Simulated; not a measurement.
**C2H4B: single-point calculation**

C2H4B, multiplicity 2, computed with MP2/def2-TZVP, UHF.

The geometry was optimised with B3LYP/def2-SVP.

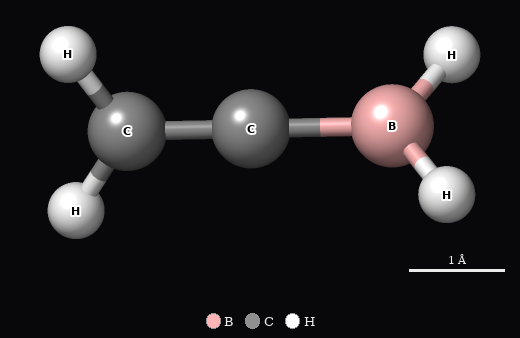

*The input geometry (ball-and-stick view, seen at a tilt).*

**The input**
```yaml
crystal:
  periodic: [false, false, false]
  atoms:
    - symbol: B
      position_ang: [-0.672443, 0.943264, -0.860800]
    - symbol: C
      position_ang: [-0.081311, -0.202116, -0.113583]
    - symbol: C
      position_ang: [0.436339, -1.205151, 0.540963]
    - symbol: H
      position_ang: [-0.910389, 0.834434, -2.039172]
    - symbol: H
      position_ang: [-0.911704, 1.977326, -0.285917]
    - symbol: H
      position_ang: [-0.155217, -2.094255, 0.805941]
    - symbol: H
      position_ang: [1.489424, -1.210102, 0.859568]
basis:
  gaussian: {orbitals: def2-TZVP}
correlation: {method: mp2, frozen_orbitals: {B: 1, C: 1, H: 0}}
magnetization: {spin_polarized: true, initial_magnetization: 1}
```

Run on 1 thread of Arm Neoverse V2, 24 GiB of memory available, shared host.

Command:
```bash
dft run run.yaml --threads 1 --pin off --max-ram 3480MiB --events-out events.jsonl --progress --plain --runs-dir runs
```

**Log**
```
Functional definition: HF
  name "HF"
  exchange = exact_x
  correlation = 0
783 factors; integrals over basis functions are off by at most 1.2e-3 eV
mean field evaluation 1: about -2792.3956 eV, gradient 1.7e1 eV
mean field evaluation 2: about -2792.4000 eV, gradient 1.7e1 eV
mean field evaluation 4: about -2794.4843 eV, gradient 2.4e0 eV
mean field evaluation 8: about -2794.5855 eV, gradient 3.7e-1 eV
mean field evaluation 16: about -2794.6224 eV, gradient 2.2e-4 eV
mean field evaluation 32: about -2794.5273 eV, gradient 8.1e-1 eV
mean field -2794.62237589 eV, -102.7004780509 hartree, gradient 9.2e-7 eV, S^2 0.875368; 3 other end points of the search recorded, 0 dependent functions left out
3 core orbitals not correlated: weight in the atoms' cores, before any rotation towards them, 1.000 or more for the frozen orbitals, at most 0.000 for the correlated occupied ones
reference -2794.62237589 eV, -102.7004780509 hartree; 8, 7 occupied and 106, 107 virtual orbitals, 783 factors
second order -10.17928101 eV of doubles, -0.00000000 eV of singles
Total energy: -2804.80165690 eV, -103.0745597283 hartree
```

**Summary**

| quantity | value |
| --- | --- |
| outcome | converged |
| total energy | −103.074560 hartree |
| SCF energy | −102.700478 hartree |
| MP2 energy | −103.074560 hartree |
| correlation energy | −0.374082 hartree |
| basis functions | 117 |
| ⟨S²⟩ | 0.875 |
| SCF solution under orbital rotations | stable |
| wall time | 1.9 s |
| peak memory | 0.16 GiB |

**Notes**

⟨S²⟩ is 0.88 against 0.75 for a pure state: the solution is spin-contaminated.
